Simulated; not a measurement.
```sh
dft run in.yaml --threads 2 --pin off --events-out ev --progress --plain --max-ram 4352MiB
```

```yaml
crystal:
  periodic: [false, false, false]
  atoms:
    - {symbol: O, position_ang: [-1.112048, -0.448237, -0.277818]}
    - {symbol: Ge, position_ang: [0.386947, 0.254442, 0.034754]}
    - {symbol: F, position_ang: [0.526840, 1.688613, -0.798047]}
    - {symbol: H, position_ang: [-1.345747, -1.293256, 0.136286]}
    - {symbol: H, position_ang: [1.544007, -0.201562, 0.904825]}
basis:
  gaussian: {orbitals: def2-TZVPP}
total_charge: 1
hamiltonian: {xc: pbe0, dispersion: d4}
output: {orbitals: {seedname: orbitals}}
```

Work out the structure from the coordinates.

The species is FGeH₂O⁺. This geometry has Cs symmetry. All atoms lie on one plane. Coordination: 1 O bent; 1 Ge trigonal planar.

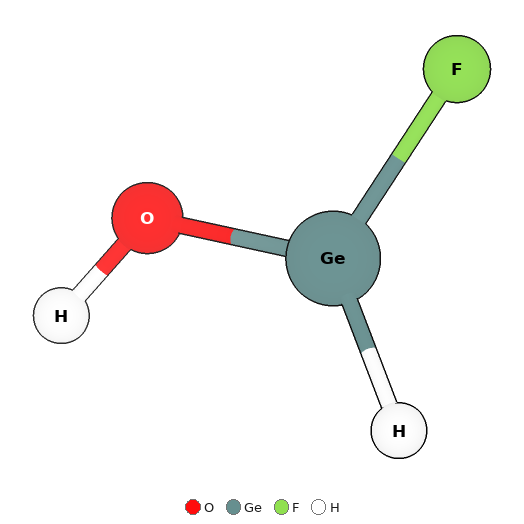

Cost: the PBE0-D4/def2-TZVPP run behind this (5 atoms in its input) needed 1.7 s of wall time on 2 threads of Arm Neoverse V2. The host was shared, so the time is rough. The program was a development build.
